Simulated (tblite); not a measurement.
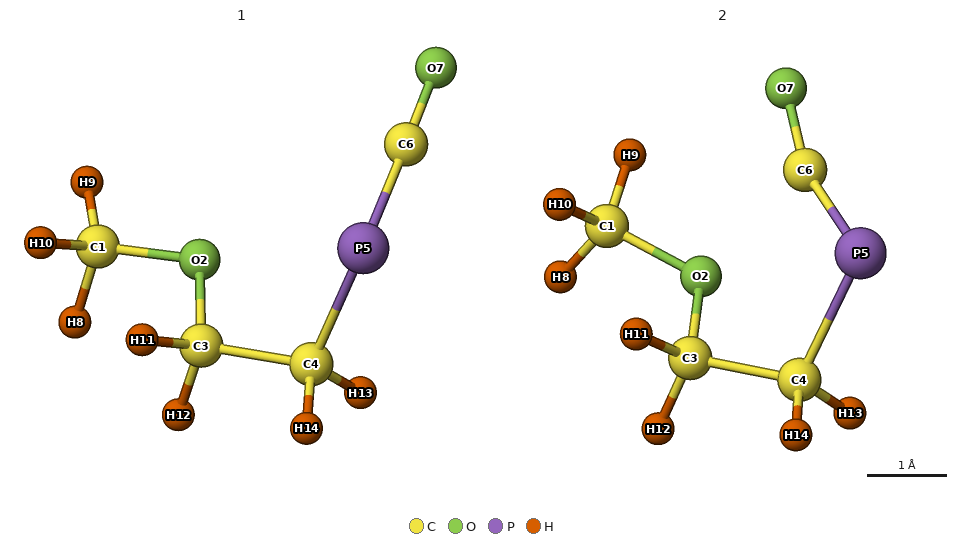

Two geometries of C4H7O2P, drawn at one scale. One is the start of a relaxation, the other its converged end. Style: ball-and-stick. Shown at a tilt.

Level of theory: GFN2-xTB geometry optimisation, gas phase in tblite. 

**Which geometry has the lower energy?**

Structure 2 is the relaxed one. The energy falls by 0.862 eV in 105 geometry steps. O7 moves most after the best rigid fit: 1.72 Å. Largest moves by element: O 1.72 Å, C 1.18 Å, H 0.89 Å, P 0.31 Å. Near-neighbour distances that change, for instance: O2–C6 3.366 → 2.155 Å, C6–O7 1.205 → 1.168 Å, C1–O2 1.371 → 1.406 Å, C4–H14 1.124 → 1.090 Å. Bond angles that change, for instance: P5–C6–O7 179.1° → 156.7°, C4–P5–C6 120.2° → 99.3°, O2–C1–H9 114.4° → 106.4°. Groups turn about C4–P5 by about 40°. The run took 0.48 s on 1 thread of AMD EPYC 9R14, on a shared host.
